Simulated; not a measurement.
**Sn24O48H: geometry relaxation (part 1 of 3)**

The run: geometry relaxation of Sn24O48H (defect cell, 73 atoms in the cell). Method and program: DFT, PBEsol, PAW, plane waves.

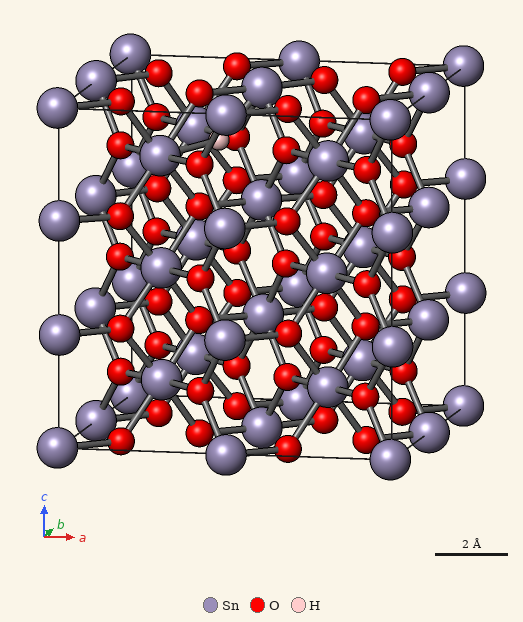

*The starting structure (ball-and-stick view of the cell of the calculation, seen slightly off an axis). An atom can appear more than once, as a periodic image.*

## The input
```yaml
crystal:
  lattice:
    - [9.538092, 0.000000, 0.000000]
    - [0.000000, 9.538092, 0.000000]
    - [0.000000, 0.000000, 9.636303]
  atoms:
    - { symbol: Sn, position: [0.996322, 0.997358, 0.001039] }
    - { symbol: Sn, position: [0.001897, 0.001603, 0.332678] }
    - { symbol: Sn, position: [0.001910, 0.999584, 0.668582] }
    - { symbol: Sn, position: [0.001866, 0.502085, 0.001291] }
    - { symbol: Sn, position: [0.000161, 0.498392, 0.333019] }
    - { symbol: Sn, position: [0.001435, 0.499921, 0.663619] }
    - { symbol: Sn, position: [0.503341, 0.995139, 0.998204] }
    - { symbol: Sn, position: [0.499079, 0.000062, 0.335037] }
    - { symbol: Sn, position: [0.498600, 0.999667, 0.663500] }
    - { symbol: Sn, position: [0.499720, 0.501721, 0.999130], spin: 0.125 }
    - { symbol: Sn, position: [0.503212, 0.504208, 0.331303] }
    - { symbol: Sn, position: [0.498468, 0.501520, 0.668285], spin: 0.125 }
    - { symbol: Sn, position: [0.252879, 0.254289, 0.169929] }
    - { symbol: Sn, position: [0.252864, 0.248823, 0.499524] }
    - { symbol: Sn, position: [0.248590, 0.253349, 0.829063], spin: 0.125 }
    - { symbol: Sn, position: [0.246931, 0.749078, 0.166102] }
    - { symbol: Sn, position: [0.247533, 0.747880, 0.503445] }
    - { symbol: Sn, position: [0.246863, 0.750537, 0.835283] }
    - { symbol: Sn, position: [0.753148, 0.250833, 0.165941] }
    - { symbol: Sn, position: [0.750085, 0.248817, 0.501260] }
    - { symbol: Sn, position: [0.754787, 0.248097, 0.831846] }
    - { symbol: Sn, position: [0.747803, 0.748881, 0.165520] }
    - { symbol: Sn, position: [0.750029, 0.748206, 0.498219] }
    - { symbol: Sn, position: [0.752076, 0.750236, 0.832870] }
    - { symbol: O, position: [0.153100, 0.152287, 0.001395] }
    - { symbol: O, position: [0.151431, 0.152773, 0.332537] }
    - { symbol: O, position: [0.151504, 0.147341, 0.664203] }
    - { symbol: O, position: [0.155849, 0.655724, 0.004642] }
    - { symbol: O, position: [0.155735, 0.654223, 0.332752] }
    - { symbol: O, position: [0.152600, 0.652718, 0.666375] }
    - { symbol: O, position: [0.654226, 0.154067, 0.996067] }
    - { symbol: O, position: [0.655763, 0.151140, 0.335661] }
    - { symbol: O, position: [0.651308, 0.151329, 0.665774] }
    - { symbol: O, position: [0.654031, 0.653223, 0.002449] }
    - { symbol: O, position: [0.653242, 0.655476, 0.332671] }
    - { symbol: O, position: [0.651304, 0.651766, 0.664257] }
    - { symbol: O, position: [0.346078, 0.349410, 0.000328], spin: 0.125 }
    - { symbol: O, position: [0.345142, 0.347842, 0.333725] }
    - { symbol: O, position: [0.345734, 0.350290, 0.667643], spin: 0.125 }
    - { symbol: O, position: [0.349292, 0.845712, 0.001854] }
    - { symbol: O, position: [0.350538, 0.845890, 0.334853] }
    - { symbol: O, position: [0.347627, 0.850387, 0.665727] }
    - { symbol: O, position: [0.847064, 0.348026, 0.998318] }
    - { symbol: O, position: [0.844113, 0.350276, 0.331898] }
    - { symbol: O, position: [0.846184, 0.349274, 0.665280] }
    - { symbol: O, position: [0.846196, 0.845079, 0.002647] }
    - { symbol: O, position: [0.847105, 0.846655, 0.333114] }
    - { symbol: O, position: [0.849641, 0.849047, 0.670830] }
    - { symbol: O, position: [0.098838, 0.398506, 0.165226] }
    - { symbol: O, position: [0.095252, 0.402018, 0.502949] }
    - { symbol: O, position: [0.096424, 0.404263, 0.830380] }
    - { symbol: O, position: [0.100841, 0.904137, 0.163654] }
    - { symbol: O, position: [0.094893, 0.904299, 0.497605] }
    - { symbol: O, position: [0.094437, 0.905841, 0.833973] }
    - { symbol: O, position: [0.596680, 0.409693, 0.165211] }
    - { symbol: O, position: [0.592650, 0.405755, 0.499338] }
    - { symbol: O, position: [0.594304, 0.406102, 0.832792], spin: 0.125 }
    - { symbol: O, position: [0.596684, 0.905183, 0.166522] }
    - { symbol: O, position: [0.598177, 0.904623, 0.500023] }
    - { symbol: O, position: [0.594491, 0.902929, 0.832480] }
    - { symbol: O, position: [0.403511, 0.097479, 0.167098] }
    - { symbol: O, position: [0.405297, 0.092579, 0.499088] }
    - { symbol: O, position: [0.401793, 0.095832, 0.833712] }
    - { symbol: O, position: [0.403818, 0.593197, 0.162461] }
    - { symbol: O, position: [0.404238, 0.598222, 0.500564] }
    - { symbol: O, position: [0.401444, 0.597716, 0.834228], spin: 0.125 }
    - { symbol: O, position: [0.900310, 0.091929, 0.168022] }
    - { symbol: O, position: [0.903957, 0.099072, 0.498069] }
    - { symbol: O, position: [0.904642, 0.098542, 0.834591] }
    - { symbol: O, position: [0.905210, 0.594092, 0.164288] }
    - { symbol: O, position: [0.899983, 0.595296, 0.499626] }
    - { symbol: O, position: [0.903059, 0.597883, 0.831619] }
    - { symbol: H, position: [0.393954, 0.395633, 0.857901], spin: 0.125 }
  symmetry: { detect: false }
kpoints:
  mp_grid: { grid: [1, 1, 1], shift: [0.25, 0.25, 0.25] }
hamiltonian:
  xc: pbesol
magnetization:
  spin_polarized: true
scf:
  occupations: { method: fermi_dirac, width: 0.01 }
relax:
  f_tol: 0.03
  max_steps: 80
  escape_saddle: false
  adjacent_minimum: "off"
output:
  forces: true
  eigenvalues: true
  populations: true
```

Launch command:
```bash
dft run in.yaml --threads 4 --pin off --max-ram 61750MiB --runs-dir r --events-out ev --progress --plain --backend cuda --devices 0, --max-vram 37GiB
```

## What the program printed
```
Pseudopotentials: kind: paw
Functional definition: PBEsol
  exchange = pbesol_x
  correlation = pbesol_c
Crystal: 73 atoms, lattice volume = 876.665 Å³
Basis set: ecut = 420 eV, 17113 PW (Γ), exchange–correlation on 128×128×144 points (8 copies of the dense FFT grid, shifted against one another)
Bands: 386, of which v1, the nominal top of the filled ones, is band 313 counted from 1 (312 counted from 0)
Symmetry: 1 space group operations
k-points: 1
Non-local potential: Sn, projectors of the file, l = 0: 2, l = 1: 2, l = 2: 2, l = 3: 2
Non-local potential: O, projectors of the file, l = 0: 2, l = 1: 2, l = 2: 1
Non-local potential: H, projectors of the file, l = 0: 2, l = 1: 1
PAW form: soft (Blöchl's): semilocal exchange-correlation on the pseudo side does not see the compensation charge
PAW frozen core: Sn, regenerated for the run's functional, and the local potential with it (the file was generated under x = pbe(κ = 0.804, μ = 0.2195149727645171), c = pbe(β = 0.06672455060314922))
PAW frozen core: O, regenerated for the run's functional, and the local potential with it (the file was generated under x = pbe(κ = 0.804, μ = 0.2195149727645171), c = pbe(β = 0.06672455060314922))
PAW one-centre angular grid: Sn, 590 points (default); XC on 64 Gauss nodes
PAW one-centre angular grid: O, 110 points (default); XC on 64 Gauss nodes
PAW one-centre angular grid: H, 110 points (default); XC on 64 Gauss nodes
Initial density: superposition of atomic densities (chi_scale 0.1, normalization cell, long waves kept (reshape's long-wave potential 0.06 eV rms))
Starting moments: Σ|m| = 1 μB on 8 of 73 sites
Initial wavefunctions: pseudopotential atomic-orbital guess
Functional: x = pbesol(κ = 0.804, μ = 0.12345679012345678), c = pbesol(β = 0.046)
SCF iter   1: F=—  HF=-169738.124088 eV  |F-HF|=—  |Δ(HF+E_count)|=         —  Δρ=3.97e-2 (↑3.87e-2 ↓3.97e-2)  dr2=3.64e1  dr2_m=6.21e-2  M=0.931 μB ∫|m|=0.981 μB  β_m=0.30  ethr=3.10e-3  ⟨swp⟩=5.0  Hψ=2767  notcnv=0  defer=56
preconditioner: auto → Resta (q_TF=auto, 2.579 Å⁻¹)  ε∞=3.5  [insulator: Δε(μ)=0.067 eV  Ē_g=19.858 eV  σ=0.010 eV  W_gap=0.93  n_scr=250 (ndim 8)  ℏωp=31.4 eV  f_vac=0.000  D(μ)=6.64/eV (n_scr^D=26)  ε∞_Penn≈3.5]
spin=Collinear: Resta preconditioning applied to the charge; magnetization (m = ρ↑ − ρ↓) channel mixes plain (no charge-response kernel on spin).
SCF iter   2: F=—  HF=-169732.003343 eV  |F-HF|=—  |Δ(HF+E_count)|=    6.12e0  Δρ=2.66e-2 (↑2.58e-2 ↓2.66e-2)  dr2=1.42e1  dr2_m=3.47e-2  M=0.981 μB ∫|m|=1.030 μB  β_m=0.30  ethr=3.10e-3  ⟨swp⟩=2.0  Hψ=896  notcnv=0  defer=138
SCF iter   3: F=—  HF=-169728.698183 eV  |F-HF|=—  |Δ(HF+E_count)|=    3.31e0  Δρ=1.12e-2 (↑1.06e-2 ↓1.12e-2)  dr2=1.88e0  dr2_m=2.12e-2  M=0.994 μB ∫|m|=1.043 μB  β_m=0.30  ethr=2.28e-3  ⟨swp⟩=2.0  Hψ=930  notcnv=0  defer=138
SCF iter   4: F=—  HF=-169728.269879 eV  |F-HF|=—  |Δ(HF+E_count)|=   4.28e-1  Δρ=2.36e-3 (↑2.36e-3 ↓2.21e-3)  dr2=9.03e-2  dr2_m=1.00e-2  M=0.994 μB ∫|m|=1.050 μB  β_m=0.30  ethr=3.01e-4  ⟨swp⟩=3.0  Hψ=1394  notcnv=0  defer=138
SCF iter   5: F=—  HF=-169728.289031 eV  |F-HF|=—  |Δ(HF+E_count)|=   1.92e-2  Δρ=1.68e-3 (↑1.68e-3 ↓1.57e-3)  dr2=3.86e-2  dr2_m=6.14e-3  M=0.997 μB ∫|m|=1.056 μB  β_m=0.30  ethr=1.44e-5  ⟨swp⟩=2.0  Hψ=769  notcnv=0  defer=138
SCF iter   6: F=—  HF=-169728.317570 eV  |F-HF|=—  |Δ(HF+E_count)|=   2.85e-2  Δρ=9.42e-4 (↑9.42e-4 ↓8.07e-4)  dr2=7.34e-3  dr2_m=3.55e-3  M=0.998 μB ∫|m|=1.060 μB  β_m=0.30  ethr=6.17e-6  ⟨swp⟩=3.0  Hψ=1268  notcnv=0  defer=138
SCF iter   7: F=—  HF=-169728.324704 eV  |F-HF|=—  |Δ(HF+E_count)|=   7.13e-3  Δρ=5.72e-4 (↑5.72e-4 ↓5.04e-4)  dr2=1.02e-3  dr2_m=2.02e-3  M=0.998 μB ∫|m|=1.063 μB  β_m=0.30  ethr=1.17e-6  ⟨swp⟩=2.0  Hψ=980  notcnv=0  defer=138
Mixer restart at iter 7: flushing history
spin-set hold released at iteration 7 (site moments contracting): the magnetisation degrees of freedom join the quasi-Newton model from the next iteration; the mixer history was flushed
SCF iter   8: F=—  HF=-169728.325070 eV  |F-HF|=—  |Δ(HF+E_count)|=   3.65e-4  Δρ=4.52e-4 (↑4.52e-4 ↓3.78e-4)  dr2=6.12e-4  dr2_m=1.21e-3  M=0.999 μB ∫|m|=1.065 μB  β_m=0.65  ethr=1.63e-7  ⟨swp⟩=2.5  Hψ=1226  notcnv=0  defer=138
SCF iter   9: F=—  HF=-169728.326228 eV  |F-HF|=—  |Δ(HF+E_count)|=   1.16e-3  Δρ=9.70e-5 (↑9.70e-5 ↓7.90e-5)  dr2=8.15e-5  dr2_m=4.11e-5  M=0.999 μB ∫|m|=1.072 μB  β_m=0.69  ethr=9.80e-8  ⟨swp⟩=3.0  Hψ=1562  notcnv=0  defer=138
SCF iter  10: F=—  HF=-169728.326301 eV  |F-HF|=—  |Δ(HF+E_count)|=   7.30e-5  Δρ=6.56e-5 (↑6.56e-5 ↓4.85e-5)  dr2=8.08e-5  dr2_m=1.40e-5  M=0.999 μB ∫|m|=1.072 μB  β_m=0.66  ethr=3.60e-9  ⟨swp⟩=17.0  Hψ=5370  notcnv=0
SCF iter  11: F=—  HF=-169728.326306 eV  |F-HF|=—  |Δ(HF+E_count)|=   4.78e-6  Δρ=1.58e-5 (↑1.58e-5 ↓1.41e-5)  dr2=2.73e-6  dr2_m=1.08e-6  M=0.999 μB ∫|m|=1.073 μB  β_m=0.77  ethr=3.60e-9  ⟨swp⟩=5.5  Hψ=2816  notcnv=0
SCF iter  12: F=-169728.326307 eV  HF=-169728.326308 eV  |F-HF|=6.82e-7  |Δ(HF+E_count)|=   1.52e-6  Δρ=6.73e-6 (↑6.73e-6 ↓6.53e-6)  dr2=9.68e-7  dr2_m=5.41e-8  M=0.999 μB ∫|m|=1.073 μB  ethr=4.37e-10  ⟨swp⟩=5.5  Hψ=2062  notcnv=0
SCF 1 converged in 12 iterations: F = -169728.326307 eV  dr2 = 9.68e-7
  greatest PAW one-centre occupation: 0.997 electrons in one spin orbital (limit 2), on the Sn atom at site 9 (counted from 0), in its partial waves of l = 2
relax step   1: F+E_penalty+E_count = -169728.32630698 eV  Δ(F+E_penalty+E_count) = +0.000e0 eV  max|allowed force component| = 2.817e0 eV/Å  Δτ_max = 0.0000 Å  (12 SCF iters, dr2 threshold 2.25e-5 eV, accepted)
Initial density: handed on by an earlier stage of this run
Starting moments: Σ|m| = 1 μB on 8 of 73 sites; this step starts from the density that it was given
Initial wavefunctions: those handed on with the density
iter 1 solved again at ethr=1.26e-4 eV; its pass at ethr=3.10e-3 eV (dr2=7.90e-1 eV) is discarded
SCF iter   1: F=—  HF=-169729.768172 eV  |F-HF|=—  |Δ(HF+E_count)|=         —  Δρ=6.53e-3 (↑6.53e-3 ↓5.56e-3)  dr2=7.98e-1  dr2_m=3.50e-2  M=0.877 μB ∫|m|=0.974 μB  β_m=0.30  ethr=1.26e-4  ⟨swp⟩=1.5  Hψ=2467  notcnv=0  defer=138
preconditioner: auto → Resta (q_TF=auto, 2.579 Å⁻¹)  ε∞=3.6  [insulator: Δε(μ)=0.054 eV  Ē_g=19.415 eV  σ=0.010 eV  W_gap=0.88  n_scr=250 (ndim 8)  ℏωp=31.4 eV  f_vac=0.024  D(μ)=11.56/eV (n_scr^D=56)  ε∞_Penn≈3.6]
spin=Collinear: Resta preconditioning applied to the charge; magnetization (m = ρ↑ − ρ↓) channel mixes plain (no charge-response kernel on spin).
SCF iter   2: F=—  HF=-169729.614183 eV  |F-HF|=—  |Δ(HF+E_count)|=   1.54e-1  Δρ=4.12e-3 (↑4.12e-3 ↓3.66e-3)  dr2=2.80e-1  dr2_m=1.56e-2  M=0.894 μB ∫|m|=0.983 μB  β_m=0.52  ethr=1.26e-4  ⟨swp⟩=3.0  Hψ=1270  notcnv=0  defer=138
SCF iter   3: F=—  HF=-169729.542573 eV  |F-HF|=—  |Δ(HF+E_count)|=   7.16e-2  Δρ=9.89e-4 (↑9.89e-4 ↓8.61e-4)  dr2=1.67e-2  dr2_m=1.17e-3  M=0.859 μB ∫|m|=0.937 μB  β_m=0.56  ethr=4.49e-5  ⟨swp⟩=4.0  Hψ=1282  notcnv=0  defer=138
SCF iter   4: F=—  HF=-169729.541482 eV  |F-HF|=—  |Δ(HF+E_count)|=   1.09e-3  Δρ=3.56e-4 (↑3.41e-4 ↓3.56e-4)  dr2=3.60e-3  dr2_m=2.84e-4  M=0.823 μB ∫|m|=0.897 μB  β_m=0.66  ethr=2.67e-6  ⟨swp⟩=2.5  Hψ=1410  notcnv=0  defer=138
SCF iter   5: F=—  HF=-169729.541698 eV  |F-HF|=—  |Δ(HF+E_count)|=   2.17e-4  Δρ=1.55e-4 (↑1.55e-4 ↓1.37e-4)  dr2=3.54e-4  dr2_m=8.36e-5  M=0.770 μB ∫|m|=0.839 μB  β_m=0.73  ethr=5.75e-7  ⟨swp⟩=2.0  Hψ=1268  notcnv=0  defer=138
relax step   2: F+E_penalty+E_count = -169729.54186247 eV  Δ(F+E_penalty+E_count) = -1.216e0 eV  max|allowed force component| = 1.972e0 eV/Å  Δτ_max = 0.1218 Å  (10 SCF iters, dr2 threshold 1.00e-4 eV, accepted)
preconditioner: auto → Kerker (q_TF=auto, 2.579 Å⁻¹)  [metal: Δε(μ)=0.022 eV  Ē_g=19.416 eV  σ=0.010 eV  W_gap=0.49  n_scr=250 (ndim 8)  ℏωp=31.4 eV  f_vac=0.023  D(μ)=37.79/eV (n_scr^D=320)]
spin=Collinear: Kerker preconditioning applied to the charge; magnetization (m = ρ↑ − ρ↓) channel mixes plain (no charge-response kernel on spin).
WARN: the starting moments were not kept: the SCF closed with an absolute magnetisation of 1.1e-2 μB, where they sum to 1 μB in size (8 sites). That is at most 0.1 of that sum. Measured as dr2_m measures the in/out step, that magnetisation stands 1.8e-6 eV from none, at or under the dr2_threshold of 1.0e-4 eV: it is no larger than a step whose dr2_m would equal this threshold. The system may hold
relax step   3: F+E_penalty+E_count = -169730.18506114 eV  Δ(F+E_penalty+E_count) = -6.432e-1 eV  max|allowed force component| = 2.228e0 eV/Å  Δτ_max = 0.1406 Å  (9 SCF iters, dr2 threshold 1.00e-4 eV, accepted)
preconditioner: auto → Kerker (q_TF=auto, 2.579 Å⁻¹)  [metal: Δε(μ)=0.000 eV  Ē_g=19.431 eV  σ=0.010 eV  W_gap=0.00  n_scr=250 (ndim 8)  ℏωp=31.4 eV  f_vac=0.023  D(μ)=50.00/eV (n_scr^D=468)]
spin=Collinear: Kerker preconditioning applied to the charge; magnetization (m = ρ↑ − ρ↓) channel mixes plain (no charge-response kernel on spin).
the starting moments were not kept: the SCF closed with an absolute magnetisation of 2.2e-4 μB, where they sum to 1 μB in size (8 sites). That is at most 0.1 of that sum. Measured as dr2_m measures the in/out step, that magnetisation stands 1.0e-9 eV from none, at or under the dr2_threshold of 1.0e-4 eV: it is no larger than a step whose dr2_m would equal this threshold.
relax step   4: F+E_penalty+E_count = -169730.61561525 eV  Δ(F+E_penalty+E_count) = -4.306e-1 eV  max|allowed force component| = 2.098e0 eV/Å  Δτ_max = 0.2000 Å  (7 SCF iters, dr2 threshold 1.00e-4 eV, accepted)
preconditioner: auto → Kerker (q_TF=auto, 2.579 Å⁻¹)  [metal: Δε(μ)=0.000 eV  Ē_g=19.457 eV  σ=0.010 eV  W_gap=0.01  n_scr=250 (ndim 8)  ℏωp=31.4 eV  f_vac=0.023  D(μ)=50.00/eV (n_scr^D=468)]
spin=Collinear: Kerker preconditioning applied to the charge; magnetization (m = ρ↑ − ρ↓) channel mixes plain (no charge-response kernel on spin).
the starting moments were not kept: the SCF closed with an absolute magnetisation of 1.6e-3 μB, where they sum to 1 μB in size (8 sites). That is at most 0.1 of that sum. Measured as dr2_m measures the in/out step, that magnetisation stands 3.7e-8 eV from none, at or under the dr2_threshold of 1.0e-4 eV: it is no larger than a step whose dr2_m would equal this threshold.
relax step   5: F+E_penalty+E_count = -169730.82280814 eV  Δ(F+E_penalty+E_count) = -2.072e-1 eV  max|allowed force component| = 3.469e0 eV/Å  Δτ_max = 0.1967 Å  (7 SCF iters, dr2 threshold 1.00e-4 eV, accepted)
preconditioner: auto → Kerker (q_TF=auto, 2.579 Å⁻¹)  [metal: Δε(μ)=0.000 eV  Ē_g=19.455 eV  σ=0.010 eV  W_gap=0.00  n_scr=250 (ndim 8)  ℏωp=31.4 eV  f_vac=0.023  D(μ)=50.00/eV (n_scr^D=468)]
spin=Collinear: Kerker preconditioning applied to the charge; magnetization (m = ρ↑ − ρ↓) channel mixes plain (no charge-response kernel on spin).
the starting moments were not kept: the SCF closed with an absolute magnetisation of 1.1e-4 μB, where they sum to 1 μB in size (8 sites). That is at most 0.1 of that sum. Measured as dr2_m measures the in/out step, that magnetisation stands 2.5e-10 eV from none, at or under the dr2_threshold of 1.0e-4 eV: it is no larger than a step whose dr2_m would equal this threshold.
```

Time and hardware: the PBEsol relaxation behind this (73 atoms in its input) took 34 s (wall time) on one NVIDIA H100 GPU, with 4 threads of AMD EPYC 7R13. The host was shared, so the time is rough. The program was a development build.
